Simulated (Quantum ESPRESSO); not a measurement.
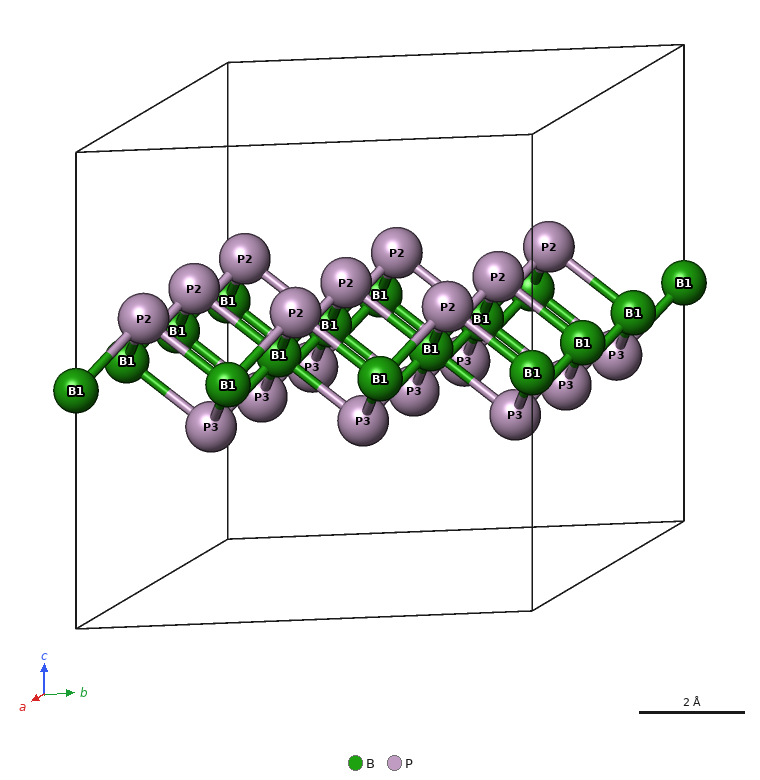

**Figure 1.** The structure as given in the input (ball-and-stick view of the 3 × 3 repeat of the cell, with the vacuum cut short, seen slightly off an axis; atoms are numbered from 1 in the order of the input). An atom can appear more than once, as a periodic image.

Band-structure run, with input and output: BP₂ (part 1 of 2)

- system: BP₂ (3 atoms in the cell)
- method: Kohn-Sham DFT of a periodic cell, LDA, JTH 2.0 LDA, no spin polarisation (Quantum ESPRESSO 7.5)

**Input file**
```
&CONTROL
  calculation = 'scf'
  prefix = 'pwscf'
  outdir = './tmp'
  pseudo_dir = './pseudo'
  tprnfor = .true.
  disk_io = 'low'
/
&SYSTEM
  ibrav = 0
  celldm(1) = 8
  nat = 3
  ntyp = 2
  ecutwfc = 45
  ecutrho = 270
  nbnd = 12
  occupations = 'smearing'
  smearing = 'mv'
  degauss = 0.00367493
/
&ELECTRONS
  conv_thr = 3d-09
  electron_maxstep = 150
  mixing_beta = 0.3
  mixing_mode = 'local-TF'
  tqr = .true.
/
ATOMIC_SPECIES
B     10.8100 B.LDA_PW-JTH.UPF
P     30.9738 P.LDA_PW-JTH.UPF
CELL_PARAMETERS alat
  0.7028930806852  -0.0000000000000   0.0000000000000
 -0.3514465403426   0.6087233035798   0.0000000000000
  0.0000000000000   0.0000000000000   6.8629018316998
ATOMIC_POSITIONS crystal
B      0.0000000000    0.0000000000    0.2757200000
P      0.6666700000    0.3333300000    0.3162800000
P      0.3333300000    0.6666700000    0.2351600000
K_POINTS automatic
3 3 1 0 0 0
```

**File pp_density.in**
```
&INPUTPP
  prefix = 'pwscf'
  outdir = './tmp'
  filplot = 'density.dat'
  plot_num = 0
/
&PLOT
  nfile = 1
  filepp(1) = 'density.dat'
  iflag = 3
  output_format = 6
  fileout = 'density.cube'
/
```

**File pp_potential.in**
```
&INPUTPP
  prefix = 'pwscf'
  outdir = './tmp'
  filplot = 'potential.dat'
  plot_num = 11
/
&PLOT
  nfile = 1
  filepp(1) = 'potential.dat'
  iflag = 3
  output_format = 6
  fileout = 'potential.cube'
/
```

**File bands.in**
```
&CONTROL
  calculation = 'bands'
  prefix = 'pwscf'
  outdir = './tmp'
  pseudo_dir = './pseudo'
  disk_io = 'low'
  verbosity = 'high'
/
&SYSTEM
  ibrav = 0
  celldm(1) = 8
  nat = 3
  ntyp = 2
  ecutwfc = 45
  ecutrho = 270
  nbnd = 12
  occupations = 'smearing'
  smearing = 'mv'
  degauss = 0.00367493
/
&ELECTRONS
  conv_thr = 1d-06
  electron_maxstep = 150
  mixing_beta = 0.3
  mixing_mode = 'local-TF'
  tqr = .true.
  diago_david_ndim = 4
/
ATOMIC_SPECIES
B     10.8100 B.LDA_PW-JTH.UPF
P     30.9738 P.LDA_PW-JTH.UPF
CELL_PARAMETERS alat
  0.7028930806852  -0.0000000000000   0.0000000000000
 -0.3514465403426   0.6087233035798   0.0000000000000
  0.0000000000000   0.0000000000000   6.8629018316998
ATOMIC_POSITIONS crystal
B      0.0000000000    0.0000000000    0.2757200000
P      0.6666700000    0.3333300000    0.3162800000
P      0.3333300000    0.6666700000    0.2351600000
K_POINTS crystal
36
 0.0000000000  0.0000000000  0.0000000000 1
 0.0416666667  0.0000000000  0.0000000000 1
 0.0833333333  0.0000000000  0.0000000000 1
 0.1250000000  0.0000000000  0.0000000000 1
 0.1666666667  0.0000000000  0.0000000000 1
 0.2083333333  0.0000000000  0.0000000000 1
 0.2500000000  0.0000000000  0.0000000000 1
 0.2916666667  0.0000000000  0.0000000000 1
 0.3333333333  0.0000000000  0.0000000000 1
 0.3750000000  0.0000000000  0.0000000000 1
 0.4166666667  0.0000000000  0.0000000000 1
 0.4583333333  0.0000000000  0.0000000000 1
 0.5000000000  0.0000000000  0.0000000000 1
 0.4761904762  0.0476190476  0.0000000000 1
 0.4523809524  0.0952380952  0.0000000000 1
 0.4285714286  0.1428571429  0.0000000000 1
 0.4047619048  0.1904761905  0.0000000000 1
 0.3809523810  0.2380952381  0.0000000000 1
 0.3571428571  0.2857142857  0.0000000000 1
 0.3333333333  0.3333333333  0.0000000000 1
 0.3125000000  0.3125000000  0.0000000000 1
 0.2916666667  0.2916666667  0.0000000000 1
 0.2708333333  0.2708333333  0.0000000000 1
 0.2500000000  0.2500000000  0.0000000000 1
 0.2291666667  0.2291666667  0.0000000000 1
 0.2083333333  0.2083333333  0.0000000000 1
 0.1875000000  0.1875000000  0.0000000000 1
 0.1666666667  0.1666666667  0.0000000000 1
 0.1458333333  0.1458333333  0.0000000000 1
 0.1250000000  0.1250000000  0.0000000000 1
 0.1041666667  0.1041666667  0.0000000000 1
 0.0833333333  0.0833333333  0.0000000000 1
 0.0625000000  0.0625000000  0.0000000000 1
 0.0416666667  0.0416666667  0.0000000000 1
 0.0208333333  0.0208333333  0.0000000000 1
 0.0000000000  0.0000000000  0.0000000000 1
```

Hardware: 2 threads of Arm Neoverse V2, 24 GiB of memory available, shared host.

Command:
```bash
OMP_NUM_THREADS=1 mpirun -n 2 pw.x -in pw.in > pw.out
OMP_NUM_THREADS=1 mpirun -n 1 pp.x -in pp_density.in > pp_density.out
OMP_NUM_THREADS=1 mpirun -n 1 pp.x -in pp_potential.in > pp_potential.out
OMP_NUM_THREADS=1 mpirun -n 2 pw.x -nk 2 -in bands.in > bands.out
```

**The program's output**
```
This program is part of the open-source Quantum ESPRESSO suite
     for quantum simulation of materials; please cite
         "P. Giannozzi et al., J. Phys.:Condens. Matter 21 395502 (2009);
         "P. Giannozzi et al., J. Phys.:Condens. Matter 29 465901 (2017);
         "P. Giannozzi et al., J. Chem. Phys. 152 154105 (2020);
          URL
     in publications or presentations arising from this work. More details at

     file B.LDA_PW-JTH.UPF: wavefunction(s)  2S 0S 2P 0P renormalized
     file P.LDA_PW-JTH.UPF: wavefunction(s)  0S 0P renormalized
     Message from routine find_sym:
     Not a group! Trying with lower acceptance parameter...
     Message from routine find_sym:
     Symmetry operations form a group
     Message from routine setup:
     using ibrav=0 with symmetry is DISCOURAGED, use correct ibrav instead

     Subspace diagonalization in iterative solution of the eigenvalue problem:
     a serial algorithm will be used

     --------------------
     sticks:   dense  smooth     PW     G-vecs:    dense   smooth      PW
     Min         291     191     60                56289    30480    5288
     Max         292     194     61                56336    30487    5307
     Sum         583     385    121               112625    60967   10595

     Using Slab Decomposition

     bravais-lattice index     =            0
     lattice parameter (alat)  =       8.0000  a.u.
     unit-cell volume          =    1503.4429 (a.u.)^3
     number of atoms/cell      =            3
     number of atomic types    =            2
     number of electrons       =        13.00
     number of Kohn-Sham states=           12
     kinetic-energy cutoff     =      45.0000  Ry
     charge density cutoff     =     270.0000  Ry
     scf convergence threshold =      3.0E-09
     mixing beta               =       0.3000
     number of iterations used =            8  local-TF  mixing
     Exchange-correlation= SLA PW NOGX NOGC
                           (   1   4   0   0   0   0   0)

     celldm(1)=   8.000000  celldm(2)=   0.000000  celldm(3)=   0.000000
     celldm(4)=   0.000000  celldm(5)=   0.000000  celldm(6)=   0.000000

     crystal axes: (cart. coord. in units of alat)
               a(1) = (   0.702893  -0.000000   0.000000 )
               a(2) = (  -0.351447   0.608723   0.000000 )
               a(3) = (   0.000000   0.000000   6.862902 )

     reciprocal axes: (cart. coord. in units 2 pi/alat)
               b(1) = (  1.422691  0.821391 -0.000000 )
               b(2) = (  0.000000  1.642783 -0.000000 )
               b(3) = ( -0.000000 -0.000000  0.145711 )

     PseudoPot. # 1 for B  read from file:
     B.LDA_PW-JTH.UPF
     Pseudo is Projector augmented-wave + core cor, Zval =  3.0
     Generated using ATOMPAW code
     Shape of augmentation charge: SINC**2
     Using radial grid of  906 points,  4 beta functions with:
                l(1) =   0
                l(2) =   0
                l(3) =   1
                l(4) =   1
     Q(r) pseudized with 0 coefficients

     PseudoPot. # 2 for P  read from file:
     P.LDA_PW-JTH.UPF
     Pseudo is Projector augmented-wave + core cor, Zval =  5.0
     Generated using ATOMPAW code
     Shape of augmentation charge: SINC**2
     Using radial grid of  994 points,  4 beta functions with:
                l(1) =   0
                l(2) =   0
                l(3) =   1
                l(4) =   1
     Q(r) pseudized with 0 coefficients

     atomic species   valence    mass     pseudopotential
     B                 3.00    10.81000     B ( 1.00)
     P                 5.00    30.97380     P ( 1.00)

      2 Sym. Ops. (no inversion) found

   Cartesian axes

     site n.     atom                  positions (alat units)
         1        B      tau(   1) = (   0.0000000   0.0000000   1.8922393  )
         2        P      tau(   2) = (   0.3514501   0.2029057   2.1705986  )
         3        P      tau(   3) = (  -0.0000035   0.4058176   1.6138800  )

     number of k points=     4  Marzari-Vanderbilt smearing, width (Ry)=  0.0037
                       cart. coord. in units 2pi/alat
        k(    1) = (   0.0000000   0.0000000   0.0000000), wk =   0.2222222
        k(    2) = (   0.0000000   0.5475942   0.0000000), wk =   0.8888889
        k(    3) = (   0.4742305   0.8213913   0.0000000), wk =   0.4444444
        k(    4) = (   0.4742305  -0.2737971   0.0000000), wk =   0.4444444

     Dense  grid:   112625 G-vectors     FFT dimensions: (  30,  30, 288)

     Smooth grid:    60967 G-vectors     FFT dimensions: (  25,  25, 240)
     Real space treatment of Q(r)

     Initializing real-space augmentation for DENSE grid
     Message from routine real_space_q:
     integrated real space q too different from target q
     Largest difference:   0.000033 for atom type # 1

     Initial potential from superposition of free atoms

     starting charge      12.9995, renormalised to      13.0000

     negative rho (up, down):  4.620E-04 0.000E+00
     Starting wfcs are   24 randomized atomic wfcs
     Checking if some PAW data can be deallocated...

     Self-consistent Calculation

     iteration #  1     ecut=    45.00 Ry     beta= 0.30
     Davidson diagonalization with overlap
     ethr =  1.00E-02,  avg # of iterations =  4.5

     negative rho (up, down):  4.633E-04 0.000E+00

     total energy              =    -117.36153355 Ry
     estimated scf accuracy    <       0.32497876 Ry

     iteration #  2     ecut=    45.00 Ry     beta= 0.30
     Davidson diagonalization with overlap
     ethr =  2.50E-03,  avg # of iterations =  1.8

     negative rho (up, down):  6.451E-04 0.000E+00

     total energy              =    -117.31413349 Ry
     estimated scf accuracy    <       0.15242286 Ry

     iteration #  3     ecut=    45.00 Ry     beta= 0.30
     Davidson diagonalization with overlap
     ethr =  1.17E-03,  avg # of iterations =  2.8

     negative rho (up, down):  9.140E-04 0.000E+00

     total energy              =    -117.33155108 Ry
     estimated scf accuracy    <       0.01371967 Ry

     iteration #  4     ecut=    45.00 Ry     beta= 0.30
     Davidson diagonalization with overlap
     ethr =  1.06E-04,  avg # of iterations =  3.2

     negative rho (up, down):  8.235E-04 0.000E+00

     total energy              =    -117.32652738 Ry
     estimated scf accuracy    <       0.03107570 Ry

     iteration #  5     ecut=    45.00 Ry     beta= 0.30
     Davidson diagonalization with overlap
     ethr =  1.06E-04,  avg # of iterations =  1.2

     negative rho (up, down):  1.155E-03 0.000E+00

     total energy              =    -117.33303807 Ry
     estimated scf accuracy    <       0.01936093 Ry

     iteration #  6     ecut=    45.00 Ry     beta= 0.30
     Davidson diagonalization with overlap
     ethr =  1.06E-04,  avg # of iterations =  1.0

     negative rho (up, down):  1.193E-03 0.000E+00

     total energy              =    -117.33436783 Ry
     estimated scf accuracy    <       0.01032581 Ry

     iteration #  7     ecut=    45.00 Ry     beta= 0.30
     Davidson diagonalization with overlap
     ethr =  7.94E-05,  avg # of iterations =  1.0

     negative rho (up, down):  1.253E-03 0.000E+00

     total energy              =    -117.33608134 Ry
     estimated scf accuracy    <       0.01029686 Ry

     iteration #  8     ecut=    45.00 Ry     beta= 0.30
     Davidson diagonalization with overlap
     ethr =  7.92E-05,  avg # of iterations =  1.0

     negative rho (up, down):  1.386E-03 0.000E+00
```

Cost: the LDA band structure behind this (3 atoms in its input) took 27 s of wall time on 2 MPI ranks of Arm Neoverse V2. The machine was shared with other jobs.
